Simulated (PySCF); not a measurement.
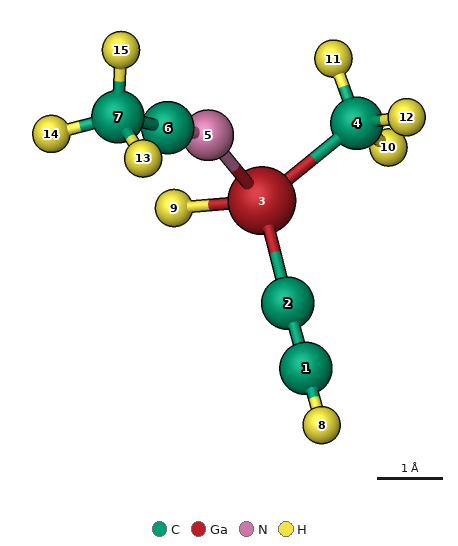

The input geometry (ball-and-stick view, seen at a tilt; atoms are numbered from 1 in the order of the input). Sticks mark near contacts.

## NMR shielding calculation, with input and output: C5H8GaN

- system: C5H8GaN
- method: GIAO OPBE/cc-pVDZ NMR shielding, non-relativistic, gas phase (PySCF 2.14.0)

The run did not end well. The geometry comes from this level: GFN2-xTB.

The input
```
{"job": {"kind": "nmr", "xc": "OPBE", "basis": "cc-pVDZ", "pop": true, "scf": {"diis": false, "max_cycle": 89}}, "charge": 0, "multiplicity": 1}
C     -0.796214     2.992246     0.205705
C     -0.953805     1.867835    -0.209074
Ga    -1.332245     0.071640    -0.909302
C     -2.573435    -1.161490     0.073428
N      0.561177    -0.644853    -0.446504
C      1.703665    -0.600732    -0.356243
C      3.122921    -0.568479    -0.233556
H     -0.651189     3.972478     0.570962
H     -1.075509    -0.026672    -2.442133
H     -3.626701    -0.949291    -0.138037
H     -2.398382    -2.210440    -0.189508
H     -2.439960    -1.064048     1.156886
H      3.404990     0.242335     0.438247
H      3.566471    -0.396173    -1.214178
H      3.483802    -1.516366     0.165740
```

The first line tells a small driver script what to run in PySCF; the rest is the geometry in Å.

Launch command:
```bash
OMP_NUM_THREADS=1 python <driver script> task.json out
```

What the program printed
```
final grid: 123304 points
cycle   1  E = -2175.1431199585  dE =  5.696e-02  |g| = 6.840e-01  |ddm| = 8.013e+00
cycle   2  E = -2174.8453772687  dE =  2.977e-01  |g| = 1.274e+00  |ddm| = 3.265e+00
cycle   3  E = -2173.4688966967  dE =  1.376e+00  |g| = 2.655e+00  |ddm| = 5.501e+00
cycle   4  E = -2157.2619565862  dE =  1.621e+01  |g| = 6.132e+00  |ddm| = 1.949e+01
cycle   5  E = -2122.4807540561  dE =  3.478e+01  |g| = 8.426e+00  |ddm| = 5.456e+01
cycle   6  E = -1709.2890873419  dE =  4.132e+02  |g| = 1.863e+01  |ddm| = 1.673e+02
cycle   7  E = -1984.4418962605  dE = -2.752e+02  |g| = 1.030e+01  |ddm| = 2.627e+02
cycle   8  E = -1550.1360903609  dE =  4.343e+02  |g| = 1.727e+01  |ddm| = 2.635e+02
cycle   9  E = -1973.1660794746  dE = -4.230e+02  |g| = 1.094e+01  |ddm| = 3.035e+02
cycle  10  E = -1564.4239252935  dE =  4.087e+02  |g| = 1.727e+01  |ddm| = 2.920e+02
[... 69 cycles left out ...]
cycle  80  E = -1564.7285765282  dE =  4.076e+02  |g| = 1.727e+01  |ddm| = 3.015e+02
cycle  81  E = -1972.3248941151  dE = -4.076e+02  |g| = 1.104e+01  |ddm| = 3.015e+02
cycle  82  E = -1564.7285765282  dE =  4.076e+02  |g| = 1.727e+01  |ddm| = 3.015e+02
cycle  83  E = -1972.3248941151  dE = -4.076e+02  |g| = 1.104e+01  |ddm| = 3.015e+02
cycle  84  E = -1564.7285765282  dE =  4.076e+02  |g| = 1.727e+01  |ddm| = 3.015e+02
cycle  85  E = -1972.3248941151  dE = -4.076e+02  |g| = 1.104e+01  |ddm| = 3.015e+02
cycle  86  E = -1564.7285765282  dE =  4.076e+02  |g| = 1.727e+01  |ddm| = 3.015e+02
cycle  87  E = -1972.3248941151  dE = -4.076e+02  |g| = 1.104e+01  |ddm| = 3.015e+02
cycle  88  E = -1564.7285765281  dE =  4.076e+02  |g| = 1.727e+01  |ddm| = 3.015e+02
cycle  89  E = -1972.3248941151  dE = -4.076e+02  |g| = 1.104e+01  |ddm| = 3.015e+02
SCF not converged, last energy = -1972.3248941151
```

Outcome

- outcome: not converged
- total energy: −1972.324894 hartree
- HOMO: −153.03 eV
- LUMO: −151.49 eV
- dipole moment: 412.03 D
- hardware: 1 CPU thread, shared host
- wall time: 2.3 min
- peak memory: 0.52 GiB

Diagnosis

Some settings of this run were drawn to be unusual or wrong. The run did not converge. At least one of its steps failed, so the values that rest on that step are not results. Spin–orbit coupling is left out, which matters for the heavy atoms.

Hardware used: one thread of Arm Neoverse V1. The machine was shared with other jobs.
